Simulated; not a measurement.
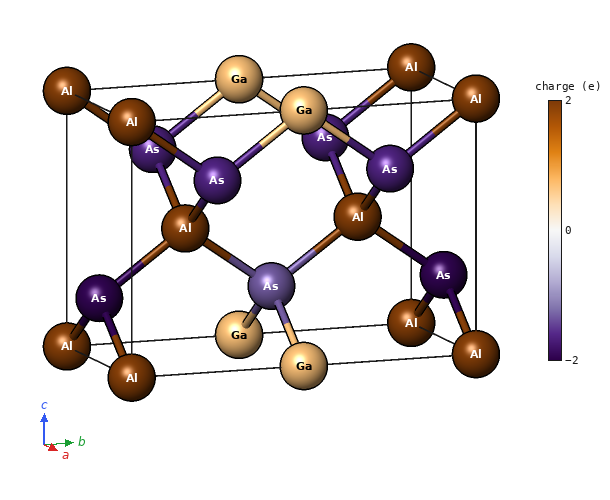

Ball-and-stick model, viewed slightly off an axis. The simulation cell is drawn as a box. The atoms of this Al3GaAs4 cell are coloured by their Bader charge.

Method used: DFT PBE, scalar-relativistic, plane waves, PAW. It ran with cutoff 420 eV, Brillouin-zone sampling on an 8×4×6 mesh, Gaussian smearing of 0.02 eV, no spin polarisation.

Question: Give the charges by element.

Answer: Most positive: Al; most negative: As. Charges: about Al +1.9 e; Ga +0.7 e; As -1.9 to -1.3 e.

The starting point was a structure type filled with these elements by a generator (whether the compound takes this form wasn't checked). Earlier steps of the study, as a rule a relaxation of our own, may have changed the cell and positions, so they can lie some per cent off the listed ones. It was the input of a calculation with the program.

Timing: the PBE single point behind this (8 atoms in its input) took 52 s of wall time on 4 threads of Intel Xeon 6975P-C (Granite Rapids), with a peak memory of 1.5 GiB. The host was shared, and the program was a development build.
